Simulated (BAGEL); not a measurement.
# HF/3-21G (density fitting with qzvpp-jkfit) run of GaSiH4F (SMILES [F][GaH][SiH3])

What is the vertical singlet–triplet gap of GaSiH4F at HF/3-21G (density fitting with qzvpp-jkfit)? 

The results are computed with BAGEL 1.2.2.

2 further runs of the same task are left out: 2 that didn't finish.

**1. Starting point**

GaSiH4F: 7 atoms, total charge 0, spin state singlet. As SMILES, `[F][GaH][SiH3]`. The coordinates come from a PBE0-D4/def2-TZVP relaxation.

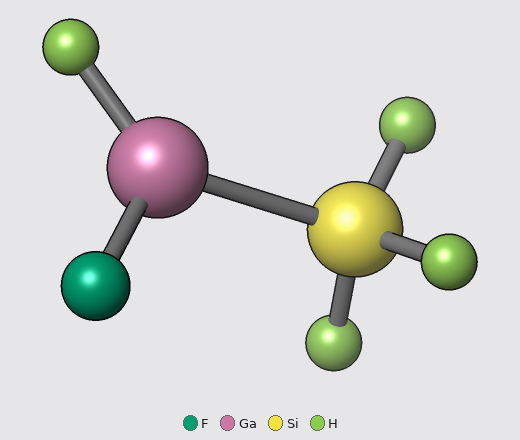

Viewed from a chosen angle; fluorine teal, gallium pink, silicon yellow, hydrogen green.

**2. A single-point energy at HF/3-21G (density fitting with qzvpp-jkfit)**

Contents of input.json:

```json
{ "bagel": [

{
  "title": "molecule",
  "basis": "3-21g",
  "df_basis": "qzvpp-jkfit",
  "angstrom": true,
  "geometry": [
    { "atom": "F", "xyz": [    0.231600,   -2.152100,    1.342200 ] },
    { "atom": "Ga", "xyz": [    0.019100,   -0.400000,    1.279300 ] },
    { "atom": "Si", "xyz": [   -0.029700,    0.450800,   -0.970800 ] },
    { "atom": "H", "xyz": [   -0.096900,    0.235400,    2.704700 ] },
    { "atom": "H", "xyz": [   -1.196100,   -0.125700,   -1.691600 ] },
    { "atom": "H", "xyz": [   -0.144400,    1.933400,   -0.983000 ] },
    { "atom": "H", "xyz": [    1.216400,    0.058100,   -1.680800 ] }
  ]
},
{ "title": "hf" },
{ "title": "print", "file": "orbitals.molden", "orbitals": true }

]}
```

The run is started by

```console
$ BAGEL_NUM_THREADS=1 BAGEL input.json > input.out
```

The log of the run:

```text
* using 1 threads per process

  ===============================================================
  ===============================================================

  *** Geometry ***

  { "atom" : "F", "xyz" : [      0.437661,     -4.066880,      2.536390 ] },
  { "atom" : "Ga", "xyz" : [      0.036094,     -0.755890,      2.417527 ] },
  { "atom" : "Si", "xyz" : [     -0.056125,      0.851889,     -1.834546 ] },
  { "atom" : "H", "xyz" : [     -0.183114,      0.444842,      5.111142 ] },
  { "atom" : "H", "xyz" : [     -2.260301,     -0.237539,     -3.196661 ] },
  { "atom" : "H", "xyz" : [     -0.272876,      3.653596,     -1.857601 ] },
  { "atom" : "H", "xyz" : [      2.298663,      0.109793,     -3.176252 ] },

  Number of auxiliary basis functions:      543

  Since a DF basis is specified, we compute 2- and 3-index integrals:
    o Being stored without compression. Storage requirement is 0.012 GB

  Number of basis functions:       52
  Number of electrons      :       58

    * METHOD: MOLECULE                             0.16

  *** RHF ***

  === Nuclear Repulsion ===
   246.9971785450

      * DIIS with orbital gradients will be used.

  === RHF iteration (3-21g) ===
      0      -2302.35370487          0.02278662           0.04
      1      -2302.44373126          0.01558434           0.04
      2      -2302.49104266          0.00126980           0.04
      3      -2302.49209281          0.00021019           0.04
      4      -2302.49212624          0.00007286           0.04
      5      -2302.49213044          0.00001776           0.04
      6      -2302.49213069          0.00000359           0.04
      7      -2302.49213070          0.00000091           0.04
      8      -2302.49213070          0.00000041           0.04
      9      -2302.49213070          0.00000008           0.04
     10      -2302.49213070          0.00000001           0.04
     11      -2302.49213070          0.00000000           0.04
    * SCF iteration converged.

    * Permanent dipole moment:
           (    0.106969,    -0.894495,     0.006126) a.u.

    * METHOD: HF                                   0.59

    * METHOD: PRINT                                0.00

  ===============================================================
```

Run time: 0.91 s. Hardware: 1 thread of Intel Xeon 6975P-C (Granite Rapids), shared host; peak memory 0.1 GiB.

**3. The triplet, same level**

Contents of calc.json:

```json
{ "bagel" : [

{
  "title" : "molecule",
  "basis" : "3-21g",
  "df_basis" : "qzvpp-jkfit",
  "angstrom" : true,
  "geometry" : [
    { "atom" : "F", "xyz" : [    0.231600,   -2.152100,    1.342200 ] },
    { "atom" : "Ga", "xyz" : [    0.019100,   -0.400000,    1.279300 ] },
    { "atom" : "Si", "xyz" : [   -0.029700,    0.450800,   -0.970800 ] },
    { "atom" : "H", "xyz" : [   -0.096900,    0.235400,    2.704700 ] },
    { "atom" : "H", "xyz" : [   -1.196100,   -0.125700,   -1.691600 ] },
    { "atom" : "H", "xyz" : [   -0.144400,    1.933400,   -0.983000 ] },
    { "atom" : "H", "xyz" : [    1.216400,    0.058100,   -1.680800 ] }
  ]
},
{ "title" : "uhf", "nopen" : 2 },
{ "title" : "print", "file" : "orbitals.molden", "orbitals" : true }

]}
```

The run is started by

```console
$ BAGEL_NUM_THREADS=1 BAGEL calc.json > calc.out
```

The log of the run:

```text
* using 1 threads per process

  ===============================================================
  ===============================================================

  *** Geometry ***

  { "atom" : "F", "xyz" : [      0.437661,     -4.066880,      2.536390 ] },
  { "atom" : "Ga", "xyz" : [      0.036094,     -0.755890,      2.417527 ] },
  { "atom" : "Si", "xyz" : [     -0.056125,      0.851889,     -1.834546 ] },
  { "atom" : "H", "xyz" : [     -0.183114,      0.444842,      5.111142 ] },
  { "atom" : "H", "xyz" : [     -2.260301,     -0.237539,     -3.196661 ] },
  { "atom" : "H", "xyz" : [     -0.272876,      3.653596,     -1.857601 ] },
  { "atom" : "H", "xyz" : [      2.298663,      0.109793,     -3.176252 ] },

  Number of auxiliary basis functions:      543

  Since a DF basis is specified, we compute 2- and 3-index integrals:
    o Being stored without compression. Storage requirement is 0.012 GB

  Number of basis functions:       52
  Number of electrons      :       58

    * METHOD: MOLECULE                             0.17

  *** Open-shell HF ***

  === Nuclear Repulsion ===
   246.9971785450

      * DIIS with orbital gradients will be used.

  === UHF iteration (3-21g) ===
      0      -2302.15210514          0.04617806           0.08
      1      -2302.25166185          0.03403796           0.08
      2      -2302.28947637          0.02263755           0.08
      3      -2302.31470193          0.00141883           0.08
      4      -2302.31532609          0.00059472           0.08
      5      -2302.31550681          0.00033185           0.08
      6      -2302.31561571          0.00019784           0.08
      7      -2302.31567165          0.00013489           0.08
      8      -2302.31571357          0.00007439           0.08
      9      -2302.31572602          0.00003859           0.08
     10      -2302.31572808          0.00001997           0.08
     11      -2302.31572870          0.00001008           0.08
     12      -2302.31572885          0.00000398           0.08
     13      -2302.31572887          0.00000117           0.08
     14      -2302.31572887          0.00000062           0.08
     15      -2302.31572887          0.00000036           0.08
     16      -2302.31572887          0.00000022           0.08
     17      -2302.31572887          0.00000013           0.08
     18      -2302.31572887          0.00000008           0.08
     19      -2302.31572887          0.00000004           0.08
     20      -2302.31572887          0.00000002           0.08
     21      -2302.31572887          0.00000001           0.08
    * SCF iteration converged.

    * S^2 (UHF) is 2.0072

    * Permanent dipole moment:
           (    0.157557,    -1.470761,     1.230178) a.u.

    * METHOD: UHF                                  1.83

    * METHOD: PRINT                                0.00

  ===============================================================
```

Wall time 2.1 s (1 thread of Intel Xeon 6975P-C (Granite Rapids), shared host); peak memory 0.1 GiB.

**4. What came out**

Level: HF/3-21G (density fitting with qzvpp-jkfit).

| quantity | value |
| --- | --- |
| singlet: total energy | -2302.49213 Eh |
| singlet: dipole moment | 2.29 D |
| singlet: HOMO energy | -10.55 eV |
| singlet: LUMO energy | 0.97 eV |
| singlet: HOMO–LUMO gap | 11.52 eV |
| triplet: total energy | -2302.31573 Eh |
| triplet: dipole moment | 4.89 D |
| triplet: ⟨S²⟩ | 2.007 |
| vertical energy of the triplet above the singlet | 4.800 eV |

At this shape the triplet lies 4.80 eV (463 kJ/mol) above the singlet.
